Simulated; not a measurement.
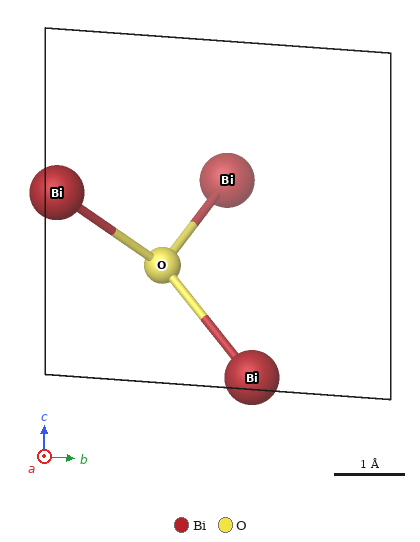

The input geometry (ball-and-stick view of the cell of the calculation, along the a axis). Near neighbours in the crystal (not all of them lie inside the picture): Bi has 1 O at 2.28 Å; O has 3 Bi at 2.28 Å.

**Single-point calculation, with input and output: Bi₃O**

System: Bi₃O (R3, 4 atoms in the cell).
Method: DFT, PBE, plane waves, PAW, no spin polarisation.

The structure was made by a generator, so it may or may not be a known phase.

## The input
```yaml
crystal:
  lattice:
    - [3.6530042178, 2.1090629685, 2.6841679158]
    - [-3.6530042178, 2.1090629685, 2.6841679158]
    - [0.0, -4.218125937, 2.6841679158]
  atoms:
    - { symbol: Bi, position: [0.0344320843, 0.5271255549, 0.5985792933] }
    - { symbol: Bi, position: [0.5271255549, 0.5985792933, 0.0344320843] }
    - { symbol: Bi, position: [0.5985792933, 0.0344320843, 0.5271255549] }
    - { symbol: O, position: [0.3396685254, 0.3396685254, 0.3396685254] }
basis:
  ecutwfc: 420
kpoints:
  mp_grid: { grid: [18, 18, 18] }
hamiltonian:
  xc: pbe
scf:
  occupations: { method: gaussian, width: 0.1 }
output:
  forces: true
  eigenvalues: true
  stress: true
```

Run on 1 thread of Intel Xeon @ 2.50GHz (Skylake/Cascade Lake), 96 GiB of memory available, shared host.

Launch command:
```bash
dft run input.yaml --threads 1 --pin off --max-ram 2560MiB --backend cpu --events-out ev --progress --plain --runs-dir out
```

## What the program printed
```
Engine: dft, x86_64-unknown-linux-gnu
Pseudopotentials: kind: paw
Pseudopotential: Bi, paw, valence charge 15, recommended cutoff 420 eV (normal), Bi.paw
Pseudopotential: O, paw, valence charge 6, recommended cutoff 420 eV (normal), O.paw
Functional definition: PBE
  parameter kappa = 0.804
  parameter beta = 0.06672455060314922
  exchange = pbe_x(kappa = kappa, mu = beta*pi^2/3)
  correlation = pbe_c(beta = beta)
Crystal: 4 atoms, lattice volume = 124.080 Å³
Basis set: ecut = 420 eV, 2439 PW (Γ), exchange–correlation on 72×72×72 points (8 copies of the dense FFT grid, shifted against one another)
Bands: 31, of which v1, the nominal top of the filled ones, is band 26 counted from 1 (25 counted from 0)
Symmetry: 3 space group operations
Space group: R3 (ITA 146), of the structure as read, at distance tolerance 5.0e-5 Å
k-points: 980 of 5832 (time reversal used)
Non-local potential: Bi, projectors of the file, l = 0: 2, l = 1: 2, l = 2: 2, l = 3: 2
Non-local potential: O, projectors of the file, l = 0: 2, l = 1: 2, l = 2: 1
PAW form: soft (Blöchl's): semilocal exchange-correlation on the pseudo side does not see the compensation charge
PAW one-centre angular grid: Bi, 590 points (default); XC on 64 Gauss nodes
PAW one-centre angular grid: O, 110 points (default); XC on 64 Gauss nodes
Initial density: superposition of atomic densities (neutral atoms: chi_scale 0, normalization atom), corrected by the library's trained network
Initial wavefunctions: pseudopotential atomic-orbital guess
Functional: x = pbe(κ = 0.804, μ = 0.2195149727645171), c = pbe(β = 0.06672455060314922)
SCF iter   1: F=—  HF=-37755.271908 eV  |F-HF|=—  |Δ(HF+E_count)|=         —  Δρ=1.74e-3  dr2=3.61e-3  ethr=1.77e-3  ⟨swp⟩=6.4  Hψ=131243  notcnv=0
preconditioner: auto → LDOS  [metal: Δε(μ)=0.000 eV  Ē_g=18.695 eV  σ=0.100 eV  W_gap=0.00  n_scr=26 (ndim 8)  ℏωp=23.8 eV  f_vac=0.076  D(μ)=1.81/eV (n_scr^D=6)  β→1.0]
SCF iter   2: F=—  HF=-37755.272866 eV  |F-HF|=—  |Δ(HF+E_count)|=   9.58e-4  Δρ=5.78e-4  dr2=3.59e-4  ethr=7.09e-6  ⟨swp⟩=2.0  Hψ=63301  notcnv=0
SCF iter   3: F=—  HF=-37755.272962 eV  |F-HF|=—  |Δ(HF+E_count)|=   9.66e-5  Δρ=3.55e-4  dr2=2.11e-4  ethr=7.04e-7  ⟨swp⟩=2.0  Hψ=54673  notcnv=0
SCF iter   4: F=—  HF=-37755.272895 eV  |F-HF|=—  |Δ(HF+E_count)|=   6.70e-5  Δρ=5.93e-5  dr2=5.34e-6  ethr=4.13e-7  ⟨swp⟩=2.0  Hψ=54501  notcnv=0
SCF iter   5: F=—  HF=-37755.272895 eV  |F-HF|=—  |Δ(HF+E_count)|=   4.83e-7  Δρ=1.80e-5  dr2=4.46e-7  ethr=1.05e-8  ⟨swp⟩=2.0  Hψ=54583  notcnv=0
SCF iter   6: F=-37755.272895 eV  HF=-37755.272895 eV  |F-HF|=1.99e-8  |Δ(HF+E_count)|=   8.29e-8  Δρ=4.90e-6  dr2=2.67e-8  ethr=1.96e-10  ⟨swp⟩=9.4  Hψ=148994  notcnv=0
SCF 1 converged in 6 iterations: F = -37755.272895 eV  dr2 = 2.67e-8
  greatest PAW one-centre occupation: 0.989 electrons in one spin orbital (limit 2), on the Bi atom at site 1 (counted from 0), in its partial waves of l = 2
SCF converged after 6 iterations
Free energy (F): -37755.272895 eV
Harris-Foulkes:  -37755.272895 eV  (|F-HF|=1.99e-8)
Internal energy: -37755.263879 eV  (E = F + TS)
E sigma→0 (E₀):  -37755.268387 eV
Entropy (-TS):   -0.009016 eV (-2.254 meV/atom)
Fermi energy:    8.401715 eV
--- Per-component energies (eV) ---
  E_band       = -397.853435
  E_kinetic    = 1078.088180
  E_local      = -5529.211354  (includes V_loc(G=0)·N_el)
  E_nonlocal   = 1729.834132
  E_hartree    = 1871.226419
  E_xc         = -525.772795
  E_vxc        = -524.320617  (∫ρ·V_xc dr)
  E_paw        = -32147.845192  (= ΣΔE_a)
  E_vpaw       = -894.694450  (= ΣTr[D̂ρ^β])
  E_aug_tail   = 0.001108  (compensation charges beyond the density's cutoff)
  E_ewald      = -4231.584378
  E_smearing   = -0.009016  (= −TS)
  E_closure    = -0.000000  (closes the sum)
  Σ components = -37755.272895   (vs F -37755.272895, Δ=0.00e0)
--- Forces (eV/Å), atoms counted from 1 ---
  atom   1  Bi    -0.00946869    -0.00380164    -0.00053258
  atom   2  Bi     0.00144203     0.01010094    -0.00053258
  atom   3  Bi     0.00802666    -0.00629930    -0.00053258
  atom   4  O     -0.00000000     0.00000000     0.00155496
  max |Σ_I F_I| component: 4.28e-5 eV/Å
--- Stress (GPa, compression-positive) ---
       -0.009210      -0.000000       0.000000
        0.000000      -0.009210      -0.000000
        0.000000      -0.000000      -0.017295
  P = ⅓ Tr σ = -0.0119 GPa (-0.119 kbar)
--- Band table (eV; the first three rows and the last of 980) ---
  k-point 0: bands = ["-14.8412", "-14.6989", "-14.6989", "-14.6850", "-14.5828", "-14.5828", "-14.5526", "-14.5526", "-14.5289", "-14.5289", "-14.5258", "-14.4777", "-14.4307", "-14.4307", "-14.4039", "-9.9656", "-3.6076", "-1.4397", "-1.4397", "3.9976", "3.9976", "5.2089", "5.7030", "5.7030", "7.2285", "8.8906", "10.6753", "10.6753", "11.0289", "11.8464", "11.8464"]
  k-point 1: bands = ["-14.8400", "-14.7031", "-14.6937", "-14.6832", "-14.5855", "-14.5796", "-14.5537", "-14.5529", "-14.5317", "-14.5278", "-14.5253", "-14.4779", "-14.4333", "-14.4297", "-14.4043", "-9.9639", "-3.6041", "-1.5330", "-1.3581", "3.9826", "4.0137", "5.1861", "5.6365", "5.8035", "7.2660", "8.8666", "10.4424", "10.7857", "11.0454", "11.8307", "11.8699"]
  k-point 2: bands = ["-14.8367", "-14.7057", "-14.6885", "-14.6776", "-14.5877", "-14.5759", "-14.5560", "-14.5547", "-14.5350", "-14.5288", "-14.5242", "-14.4785", "-14.4373", "-14.4300", "-14.4056", "-9.9589", "-3.5939", "-1.6357", "-1.2889", "3.9626", "4.0334", "5.1256", "5.6080", "5.9381", "7.3655", "8.7991", "10.1354", "10.7500", "11.0921", "11.8008", "11.9144"]
  k-point 979: bands = ["-14.7598", "-14.6835", "-14.6835", "-14.6300", "-14.6192", "-14.6192", "-14.5933", "-14.5556", "-14.5556", "-14.5199", "-14.5057", "-14.5057", "-14.4766", "-14.4131", "-14.4131", "-9.8056", "-2.7718", "-2.7718", "-1.1379", "3.1435", "3.5482", "3.5482", "6.5121", "6.6870", "6.6870", "7.1347", "10.7683", "12.7851", "12.7851", "13.1569", "13.1569"]
```

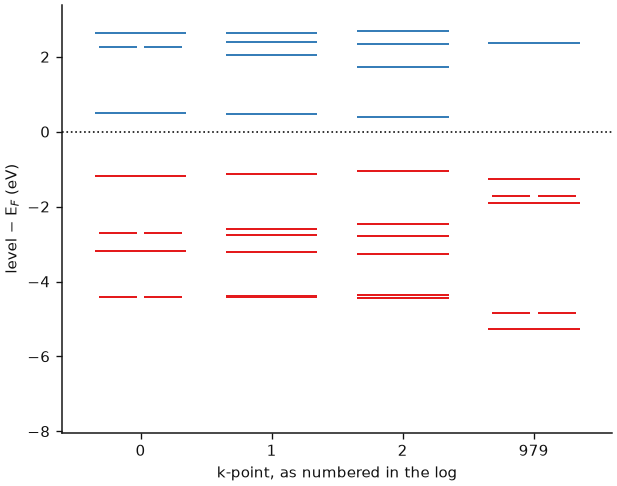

Kohn–Sham levels near the Fermi level (dotted) at the few k-points that the log prints; levels within 0.02 eV of each other stand side by side. The system is metallic on the full mesh.

## Results in brief

- outcome: converged
- space group (tolerance 0.01 Å): R3 (146)
- electrons treated: 51
- free energy: −37755.2729 eV
- Fermi energy: 8.402 eV
- gap on the k-point mesh: none (metallic)
- pressure: −0.01 GPa
- largest force (length of the vector): 0.010 eV/Å
- wall time: 4.6 min
- peak memory: 2.5 GiB

## Remarks

Settings chosen away from the usual ones: kpoints.mp_grid.grid set to [18, 18, 18] (from [12, 12, 12]). Spin–orbit coupling is left out, which matters for Bi. The cell holds an odd number of electrons but the run has no spin polarisation, so it comes out as a metal.
